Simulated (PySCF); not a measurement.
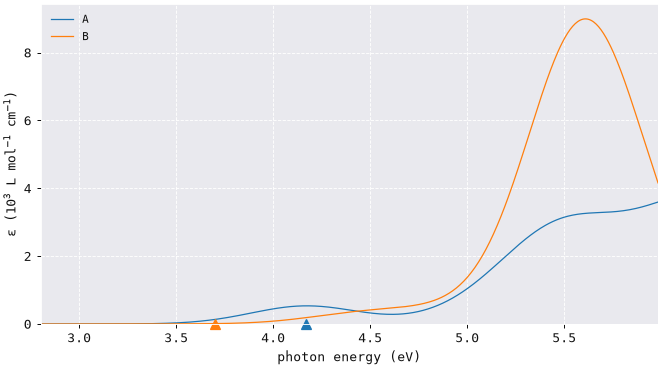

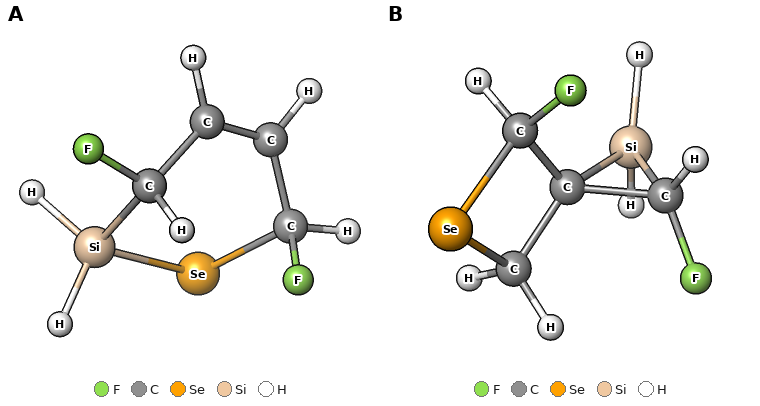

Related molecules: A is C₄H₆F₂SeSi, SMILES F[C@@H]1C=C[C@@H](F)[Se][SiH2]1; B is C₄H₆F₂SeSi, SMILES F[C@@H]1[Se]C[C@@]12[SiH2][C@@H]2F. Vertical TDDFT absorption, B3LYP/def2-SVPD, PySCF, at a GFN2-xTB geometry (no frequency check); Gaussians of 1/e half-width 0.40 eV, triangles mark S1, and the range ends where the computed states of one molecule run out.

**How does the lowest singlet move?**

A: 4.17 eV (f = 0.013, mainly HOMO → LUMO (94 %)); B: 3.70 eV (f = 0.000, mainly HOMO → LUMO (99 %)). From A to B it shifts 0.47 eV to the red.

**And the brightest state of each within the range drawn?**

A: S4 at 5.49 eV, f = 0.06; B: S5 at 5.59 eV, f = 0.19.

Caveats, for all or some of the runs: core orbitals are frozen in the response; one conformer of a flexible molecule; spin-orbit coupling is left out, and with Se it can shift these levels and split any degenerate set; the tight-binding geometry is rougher than a DFT one and adds to the error.

Cost: of two timed runs behind this (TDDFT B3LYP/def2-SVPD; inputs of 14 atoms), the shorter needed 90 s of wall time and the longer 1.7 min, on one thread of Arm Neoverse N1. The hosts were shared with other jobs, which can slow a run.
